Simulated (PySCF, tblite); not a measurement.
# C4H10BNO2: geometry, infrared bands and NMR shifts

What infrared bands and NMR shifts should C4H10BNO2 (`C=NB(OC)OCC`) show?

Programs: tblite 0.8.0 and PySCF 2.14.0, with density-fitted response routines of our own. Each step states its level of theory. These are calculated values for one molecule in the gas phase, unless marked as measured. Atoms count from 0, in the outputs and in this text.

## Step 1: Starting geometry

18 atoms, charge 0, multiplicity 1; geometry from: force field or distance geometry start.

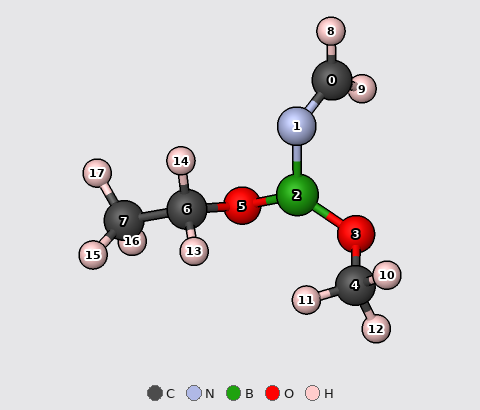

The starting geometry (carbon dark grey, nitrogen light blue, boron green, oxygen red, hydrogen pink), atoms numbered; sticks join atoms by distance.

## Step 2: Relaxing the molecule with GFN2-xTB

What the job is given:

```
{"job": {"kind": "relax", "xc": "GFN2-xTB", "basis": "xTB"}, "charge": 0, "multiplicity": 1}
C      1.112700     2.688100    -0.115200
N      0.709700     1.571800     0.344300
B      0.709200     0.322900    -0.518700
O      1.932800    -0.231800    -1.015900
C      2.347200    -1.391800    -0.361300
O     -0.620400     0.057900    -1.148400
C     -1.410800    -0.353800    -0.091300
C     -2.814900    -0.689200    -0.470100
H      1.112100     3.571400     0.535300
H      1.428900     2.773700    -1.150100
H      3.196500    -1.212800     0.322300
H      1.559700    -1.919000     0.187600
H      2.693500    -2.083200    -1.146900
H     -0.943500    -1.264400     0.345200
H     -1.477300     0.490800     0.665100
H     -3.119500    -1.583900     0.149600
H     -2.927900    -0.905100    -1.559300
H     -3.496700     0.164900    -0.248700
```

The run is started by

```
OMP_NUM_THREADS=1 python probes_run.py task.json out
```

This one command runs all jobs of the session in turn.

The program printed:

```text
step      E/eV     max force
  0    -705.75337    3.049
  1    -706.18598    1.833
  2    -706.38175    1.822
  3    -706.44532    1.226
  4    -706.48555    0.714
  5    -706.53576    0.508
  6    -706.59088    0.743
  7    -706.67002    0.981
  8    -706.73499    0.907
  9    -706.81825    0.767
 10    -706.91825    0.951
 11    -707.02009    0.801
 12    -707.08915    0.586
 13    -707.12282    0.371
 14    -707.14340    0.322
 15    -707.16125    0.336
 16    -707.17626    0.374
 17    -707.18578    0.288
 18    -707.19358    0.318
 19    -707.20106    0.350
 20    -707.20977    0.305
 21    -707.21981    0.223
 22    -707.23046    0.270
 23    -707.23940    0.322
 24    -707.24910    0.376
 25    -707.26157    0.360
 26    -707.27929    0.347
 27    -707.30330    0.467
 28    -707.32900    0.562
 29    -707.35622    0.742
 30    -707.38561    0.547
 31    -707.40870    0.475
 32    -707.43267    0.505
 33    -707.45645    0.318
 34    -707.45674    0.979
 35    -707.47668    0.305
 36    -707.48909    0.248
 37    -707.50870    0.323
 38    -707.52343    0.410
 39    -707.53881    0.347
 40    -707.55825    0.269
 41    -707.56714    0.262
 42    -707.57099    0.128
 43    -707.57331    0.141
 44    -707.57505    0.101
 45    -707.57638    0.170
 46    -707.57739    0.068
 47    -707.57841    0.071
 48    -707.57920    0.075
 49    -707.58010    0.059
 50    -707.58086    0.073
 51    -707.58159    0.077
 52    -707.58224    0.070
 53    -707.58294    0.071
 54    -707.58382    0.087
 55    -707.58496    0.094
 56    -707.58646    0.094
 57    -707.58846    0.134
 58    -707.59110    0.143
 59    -707.59447    0.141
 60    -707.59802    0.178
 61    -707.60107    0.152
 62    -707.60130    0.307
 63    -707.60533    0.137
 64    -707.60780    0.132
 65    -707.61599    0.233
 66    -707.61980    0.145
 67    -707.62471    0.312
 68    -707.62823    0.359
 69    -707.63537    0.173
 70    -707.64233    0.192
 71    -707.64823    0.165
 72    -707.65160    0.224
 73    -707.65546    0.146
 74    -707.65884    0.149
 75    -707.66395    0.132
 76    -707.66695    0.220
 77    -707.66863    0.110
 78    -707.67011    0.081
 79    -707.67161    0.104
 80    -707.67337    0.108
 81    -707.67705    0.110
 82    -707.67892    0.092
 83    -707.68038    0.102
 84    -707.68156    0.115
 85    -707.68275    0.105
 86    -707.68355    0.065
 87    -707.68399    0.049
 88    -707.68429    0.055
 89    -707.68464    0.058
 90    -707.68502    0.047
 91    -707.68537    0.044
 92    -707.68565    0.047
 93    -707.68592    0.041
 94    -707.68618    0.034
 95    -707.68638    0.027
 96    -707.68650    0.028
 97    -707.68660    0.027
 98    -707.68671    0.025
 99    -707.68683    0.028
100    -707.68694    0.033
101    -707.68706    0.029
102    -707.68719    0.026
103    -707.68734    0.024
104    -707.68748    0.029
105    -707.68759    0.031
106    -707.68768    0.036
107    -707.68779    0.030
108    -707.68788    0.019
109    -707.68796    0.018
110    -707.68802    0.026
111    -707.68809    0.031
112    -707.68815    0.029
113    -707.68822    0.028
114    -707.68829    0.026
115    -707.68838    0.027
116    -707.68848    0.021
117    -707.68859    0.027
118    -707.68873    0.029
119    -707.68892    0.037
120    -707.68921    0.053
121    -707.68968    0.058
122    -707.69032    0.060
123    -707.69109    0.066
124    -707.69191    0.069
125    -707.69260    0.069
126    -707.69310    0.039
127    -707.69341    0.034
128    -707.69361    0.032
129    -707.69376    0.034
130    -707.69382    0.030
131    -707.69390    0.018
132    -707.69395    0.018
133    -707.69409    0.025
134    -707.69426    0.040
135    -707.69461    0.055
136    -707.69516    0.066
137    -707.69575    0.054
138    -707.69613    0.037
139    -707.69635    0.037
140    -707.69652    0.042
141    -707.69665    0.028
142    -707.69676    0.028
143    -707.69682    0.015
144    -707.69684    0.010
```

Step by step: (not every step is listed)

| step | energy from step 0 (eV) | largest force (eV/Å) |
| --- | --- | --- |
| 0 | 0.0000 | 3.0485 |
| 1 | -0.4326 | 1.8331 |
| 2 | -0.6284 | 1.8218 |
| 3 | -0.6920 | 1.2259 |
| 4 | -0.7322 | 0.7137 |
| 5 | -0.7824 | 0.5081 |
| 6 | -0.8375 | 0.7426 |
| 7 | -0.9167 | 0.9805 |
| 8 | -0.9816 | 0.9068 |
| 21 | -1.4664 | 0.2234 |
| 34 | -1.7034 | 0.9794 |
| 47 | -1.8250 | 0.0707 |
| 60 | -1.8447 | 0.1785 |
| 73 | -1.9021 | 0.1458 |
| 86 | -1.9302 | 0.0648 |
| 99 | -1.9335 | 0.0283 |
| 112 | -1.9348 | 0.0289 |
| 125 | -1.9392 | 0.0695 |
| 138 | -1.9428 | 0.0367 |
| 139 | -1.9430 | 0.0373 |
| 140 | -1.9431 | 0.0419 |
| 141 | -1.9433 | 0.0282 |
| 142 | -1.9434 | 0.0285 |
| 143 | -1.9434 | 0.0147 |
| 144 | -1.9435 | 0.0100 |

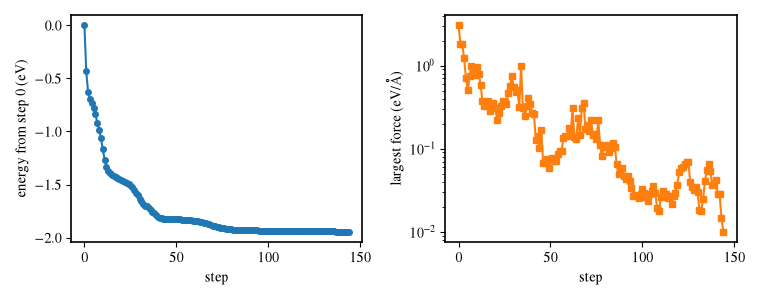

Energy and force, step by step.

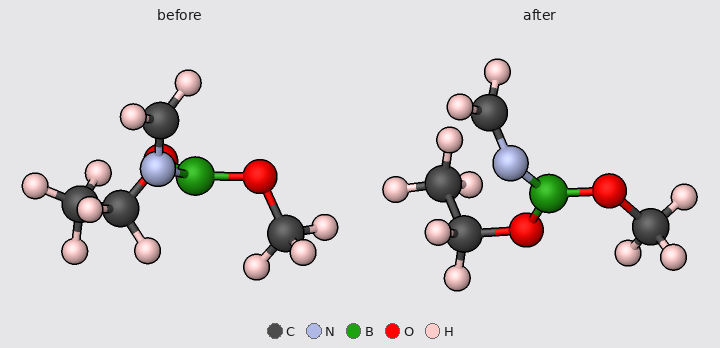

Before and after, at one scale.

Close pairs (by a distance rule), those that changed most:

| bond | before (Å) | after (Å) | change (Å) |
| --- | --- | --- | --- |
| B2–O5 | 1.495 | 1.369 | -0.126 |
| N1–B2 | 1.518 | 1.424 | -0.094 |
| B2–O3 | 1.433 | 1.359 | -0.074 |
| C7–H15 | 1.130 | 1.087 | -0.043 |
| C6–H14 | 1.136 | 1.097 | -0.039 |
| C6–C7 | 1.492 | 1.526 | +0.033 |
| C0–N1 | 1.273 | 1.241 | -0.031 |
| C7–H16 | 1.116 | 1.087 | -0.029 |

The next job starts from the end point, and lists it.

## Step 3: Harmonic vibrations with GFN2-xTB

What the job is given:

```
{"job": {"kind": "ir", "xc": "GFN2-xTB", "basis": "xTB"}, "charge": 0, "multiplicity": 1}
C      0.353978     2.590954    -0.374631
N      0.631362     1.507003     0.162816
B      0.845599     0.132888    -0.142163
O      2.086334    -0.226768    -0.563443
C      2.471313    -1.578288    -0.687981
O     -0.097055    -0.821965     0.128635
C     -1.400160    -0.500910     0.558434
C     -2.323054    -0.186881    -0.614956
H      0.288989     3.490876     0.234964
H      0.156510     2.723412    -1.445144
H      3.289358    -1.774781     0.009457
H      1.639486    -2.249714    -0.472727
H      2.822674    -1.742686    -1.709431
H     -1.767314    -1.379984     1.099225
H     -1.367132     0.354030     1.245009
H     -3.329872     0.002830    -0.252642
H     -2.346089    -1.025475    -1.306373
H     -1.963687     0.691779    -1.145466
```

The program printed:

```text
mode    cm-1     km/mol
  1     -33.7      0.02
  2      56.9      0.31
  3      80.3      3.21
  4     100.7      6.60
  5     127.5      8.08
  6     151.0      5.07
  7     201.4      3.50
  8     219.2      4.49
  9     243.7      4.91
 10     354.5      4.32
 11     407.2      4.69
 12     490.5      9.66
 13     559.2     93.28
 14     583.4      7.84
 15     696.7      7.53
 16     832.1      3.01
 17     941.6     11.94
 18    1001.3      1.11
 19    1043.8     41.01
 20    1082.4      8.89
 21    1106.9     20.91
 22    1132.7      6.64
 23    1141.3     17.70
 24    1146.8     57.68
 25    1156.6     47.42
 26    1210.4    465.31
 27    1247.0    609.39
 28    1267.5     29.46
 29    1338.8      7.41
 30    1395.7      8.44
 31    1401.8     16.87
 32    1462.0      2.62
 33    1470.5      1.09
 34    1471.5      3.41
 35    1474.6      4.00
 36    1480.9      2.87
 37    1496.0      1.78
 38    1840.2    195.40
 39    2842.0    115.42
 40    2901.9     43.17
 41    2930.1     42.91
 42    2950.0     37.11
 43    2951.7     67.45
 44    2961.7     37.43
 45    2986.1     23.44
 46    3039.4     30.70
 47    3042.8     24.83
 48    3045.1     29.92
```

The strongest bands and the atoms that carry them (share of the mass-weighted mode):

```
cm⁻¹  km/mol                       atoms
 559    93.3            B2 67 %, O5 11 %
1147    57.7          H11 14 %, H12 11 %
1157    47.4  C6 23 %, O5 13 %, H14 12 %
1210   465.3            B2 49 %, O5 22 %
1247   609.4            B2 52 %, O3 30 %
1840   195.4            N1 53 %, C0 44 %
2842   115.4                     H9 91 %
2952    67.5                     H8 90 %
```

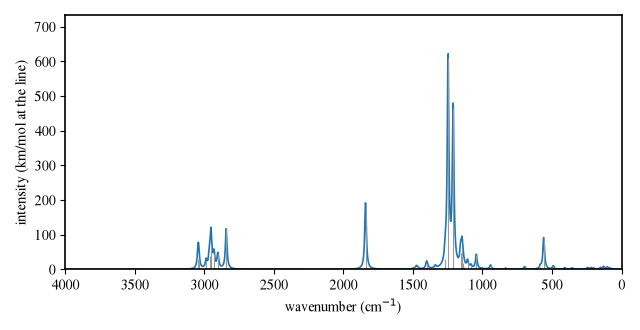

The infrared spectrum from these modes, unscaled. Lines are broadened to a width of 14 cm⁻¹ (Lorentzian).

## Step 4: Nuclear shieldings: PBE0/pcSseg-1

The job, as its differences from that of step 3:

```diff
@@ -1,2 +1,2 @@
-{"job": {"kind": "ir", "xc": "GFN2-xTB", "basis": "xTB"}, "charge": 0, "multiplicity": 1}
+{"job": {"kind": "nmr", "xc": "PBE0", "basis": "pcSseg-1"}, "charge": 0, "multiplicity": 1}
 C      0.353978     2.590954    -0.374631
```

With the program's defaults for keys left out, this is: GIAO PBE0/pcSseg-1 NMR shielding, non-relativistic, gas phase.

The program printed:

```text
coarse grid: 14864 points
cycle   1  E = -387.8880116088  dE =  1.033e+00  |g| = 8.241e-01  |ddm| = 3.538e+00
cycle   2  E = -387.7262905582  dE =  1.617e-01  |g| = 1.239e+00  |ddm| = 1.433e+00
cycle   3  E = -388.0178782948  dE = -2.916e-01  |g| = 1.138e-01  |ddm| = 9.325e-01
cycle   4  E = -388.0200415479  dE = -2.163e-03  |g| = 6.259e-02  |ddm| = 9.841e-02
cycle   5  E = -388.0208098495  dE = -7.683e-04  |g| = 1.967e-02  |ddm| = 4.542e-02
cycle   6  E = -388.0208877653  dE = -7.792e-05  |g| = 4.160e-03  |ddm| = 1.466e-02
cycle   7  E = -388.0208912870  dE = -3.522e-06  |g| = 5.400e-04  |ddm| = 2.839e-03
final grid: 143168 points
cycle   8  E = -388.0858455957  dE = -3.373e-05  |g| = 1.329e-02  |ddm| = 2.448e-02
cycle   9  E = -388.0858109259  dE =  3.467e-05  |g| = 1.929e-02  |ddm| = 1.804e-02
cycle  10  E = -388.0858790060  dE = -6.808e-05  |g| = 1.835e-03  |ddm| = 1.109e-02
cycle  11  E = -388.0858797065  dE = -7.006e-07  |g| = 3.887e-04  |ddm| = 1.268e-03
cycle  12  E = -388.0858797340  dE = -2.750e-08  |g| = 1.671e-04  |ddm| = 3.908e-04
cycle  13  E = -388.0858797400  dE = -5.930e-09  |g| = 3.503e-05  |ddm| = 1.265e-04
cycle  14  E = -388.0858797402  dE = -2.555e-10  |g| = 7.592e-06  |ddm| = 2.702e-05
converged SCF energy = -388.0858797402

GIAO shielding tensors (ppm)
atom      isotropic    diamagn.    paramagn.     s11        s22        s33       span
  0 C       26.329     254.112    -227.784    -58.883      4.582    133.287    192.171
  1 N     -165.199     331.722    -496.922   -549.200   -175.334    228.936    778.136
  2 B       78.508     201.754    -123.246     59.833     81.094     94.599     34.766
  3 O      265.960     394.901    -128.941    168.900    287.926    341.053    172.153
  4 C      133.651     244.063    -110.412    103.009    114.350    183.596     80.587
  5 O      231.000     398.852    -167.852    137.647    223.197    332.156    194.509
  6 C      124.054     244.251    -120.197     92.251    111.447    168.465     76.214
  7 C      165.719     249.828     -84.110    146.672    164.619    185.865     39.193
  8 H       23.540      28.905      -5.365     22.193     23.269     25.156      2.963
  9 H       23.219      30.872      -7.653     21.504     22.268     25.886      4.382
 10 H       27.944      28.101      -0.158     23.838     25.771     34.223     10.385
 11 H       27.075      30.666      -3.591     22.349     27.557     31.319      8.970
 12 H       28.000      28.292      -0.292     23.928     25.845     34.227     10.299
 13 H       27.673      29.915      -2.242     22.470     27.652     32.897     10.426
 14 H       27.819      31.921      -4.102     24.174     27.598     31.683      7.509
 15 H       30.874      28.751       2.123     27.182     27.493     37.947     10.766
 16 H       30.349      30.335       0.014     26.905     28.525     35.616      8.711
 17 H       30.848      32.648      -1.800     26.742     30.660     35.143      8.401
```

Run time: 1.8 min. Hardware: 1 thread of Intel Xeon at 2.50GHz, shared host; peak memory 0.75 GiB.

Shifts follow as δ = σ(reference) − σ, with reference shieldings (ppm) from runs at the same level and on the same kind of geometry: ¹H TMS 31.72, ¹³C TMS 186.9, ¹⁵N NH3 267.7, ¹⁷O H2O 336.1, ¹¹B BF3·OEt2 100.1. The references are single molecules in the gas phase, so shifts against H2O, NH3, PH3, H3PO4 or CFCl3 are not on the usual liquid scales and can be off by tens of ppm. Atoms listed in one row are averaged.

```csv
atoms,environment,σ (ppm),δ (ppm),δ scaled to CDCl3
C0,C=N carbon,26.3,160.6,154.8
C6,sp3 CH2 bonded to O,124.1,62.9,59.4
C4,methyl carbon bonded to O,133.7,53.3,50.1
C7,methyl carbon,165.7,21.2,18.8
H9,hydrogen on a C=N carbon,23.22,8.50,8.12
H8,hydrogen on a C=N carbon,23.54,8.18,7.81
"H10, H11, H12",hydrogen on a methyl carbon bonded to O,27.67,4.04,3.92
"H13, H14",hydrogen on an sp3 CH2 bonded to O,27.75,3.97,3.85
"H15, H16, H17",hydrogen on a methyl carbon,30.69,1.03,1.07
N1,imine nitrogen,-165.2,432.9,–
B2,"boron bonded to N, 2 O",78.5,21.6,–
O5,"oxygen bonded to C, B",231.0,105.1,–
O3,"oxygen bonded to C, B",266.0,70.1,–
```

The scaled column applies a straight-line fit of computed shieldings to shifts measured in CDCl3 (root-mean-square error 0.16 ppm for H, 1.9 ppm for C).

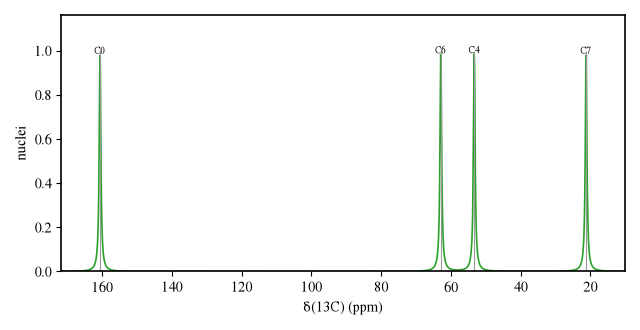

¹³C lines at the computed shifts, without couplings. Lines are broadened to a width of 0.56 ppm (Lorentzian).

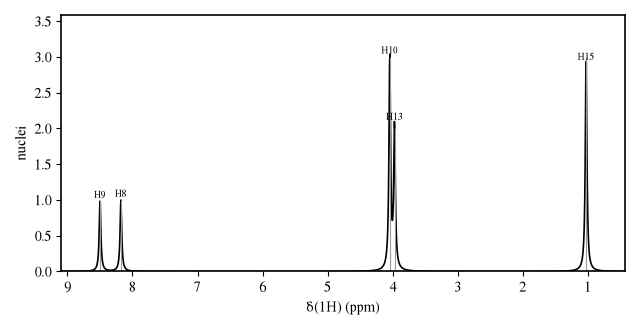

¹H lines at the computed shifts, without couplings. Lines are broadened to a width of 0.03 ppm (Lorentzian).

The run also stored atomic charges by several schemes (e):

| atoms | Mulliken | IAO | Hirshfeld | ESP fit |
| --- | --- | --- | --- | --- |
| C0 | 0.06 | -0.07 | 0.04 | 0.17 |
| N1 | -0.46 | -0.31 | -0.18 | -0.58 |
| B2 | 0.62 | 0.51 | 0.25 | 0.78 |
| O3 | -0.50 | -0.41 | -0.19 | -0.41 |
| C4 | -0.02 | -0.20 | -0.04 | -0.15 |
| O5 | -0.53 | -0.43 | -0.18 | -0.48 |
| C6 | 0.03 | -0.04 | 0.01 | 0.28 |
| C7 | -0.31 | -0.43 | -0.12 | -0.24 |

Mulliken charges:

C0 0.06; N1 -0.46; B2 0.62; O3 -0.50; C4 -0.02; O5 -0.53; C6 0.03; C7 -0.31; H8 0.11; H9 0.10; H10 0.11; H11 0.11; H12 0.11; H13 0.12; H14 0.11; H15 0.11; H16 0.12; H17 0.11

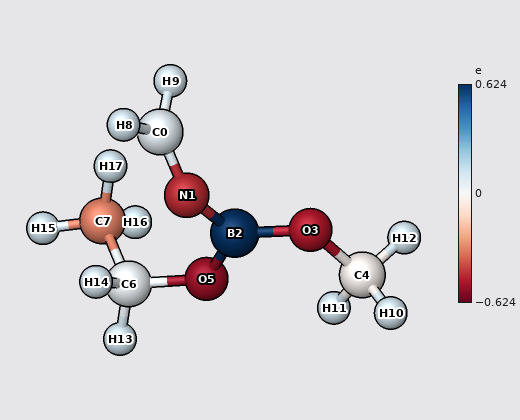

Mulliken charges, as colours on the atoms.

Mayer bond orders: C0–N1 1.98, N1–B2 1.05, B2–O3 1.18, O3–C4 0.89, B2–O5 1.10, O5–C6 0.88, C6–C7 1.06.

The fields below are evaluated on a grid from the run's orbitals.

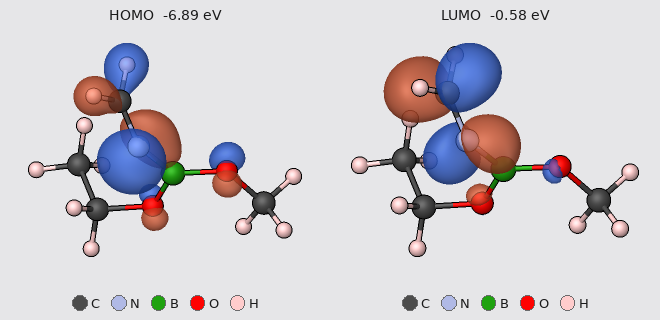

PBE0/pcSseg-1 orbitals near the gap, drawn at the value that encloses 70 % of each; the two colours are the two signs.

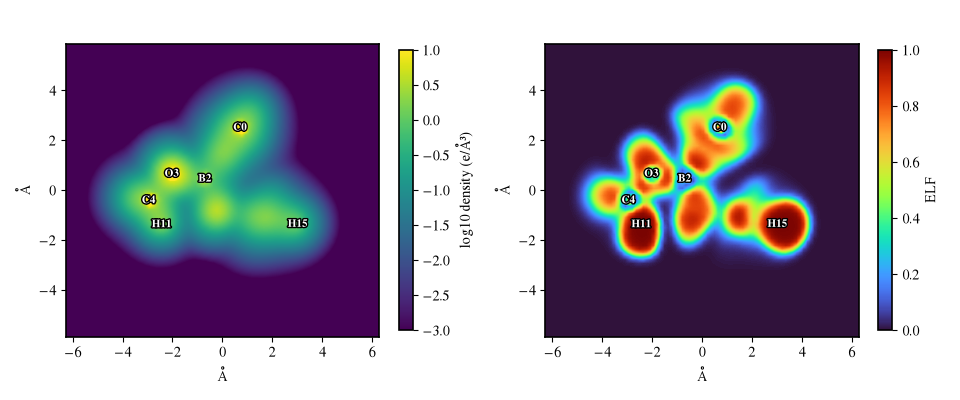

Density (left) and ELF (right) in a plane through or near 6 of the atoms.

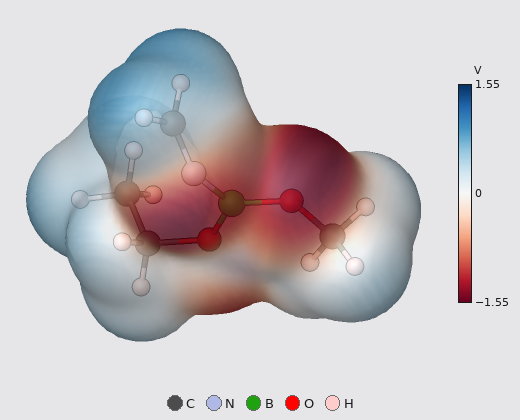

The potential that a unit positive charge feels on the 0.002 e/bohr³ surface, from -1.55 V near O3 to 0.84 V near H9.

## Step 5: Summary of results

```
                                                              quantity                             value
                             strongest single infrared mode (GFN2-xTB)             1247 cm⁻¹, 609 km/mol
                                          zero-point energy (GFN2-xTB)                     90.2 kcal/mol
                                ¹³C shifts against TMS (PBE0/pcSseg-1)       160.6, 62.9, 53.3, 21.2 ppm
¹H shifts against TMS (PBE0/pcSseg-1, means over atoms taken as alike)  8.50, 8.18, 4.04, 3.97, 1.03 ppm
                                ¹⁵N shifts against NH3 (PBE0/pcSseg-1)                         432.9 ppm
                           ¹¹B shifts against BF3·OEt2 (PBE0/pcSseg-1)                          21.6 ppm
                                ¹⁷O shifts against H2O (PBE0/pcSseg-1)                   105.1, 70.1 ppm
                                 surface potential, least and greatest                -1.55 V and 0.84 V
```

**Reading.** Over 144 steps the energy fell by 1.943 eV; of the close pairs, B2–O5 changed most, 1.495 to 1.369 Å. The lowest mode is imaginary (34i cm⁻¹), so the xTB geometry is not a minimum. The strongest single mode, at 1247 cm⁻¹, moves mainly B2 and O3. GFN2-xTB is a fitted tight-binding method: band positions and strengths are rough. Its intensities can rank the bands wrongly. At PBE0/pcSseg-1: Shielding is most anisotropic at N1 (span 778 ppm, paramagnetic term -497 ppm). By nearest atom (PBE0/pcSseg-1), the HOMO sits on N1 58 %; H8, H9 about 9 % each and the LUMO on C0 36 %; N1 34 %.
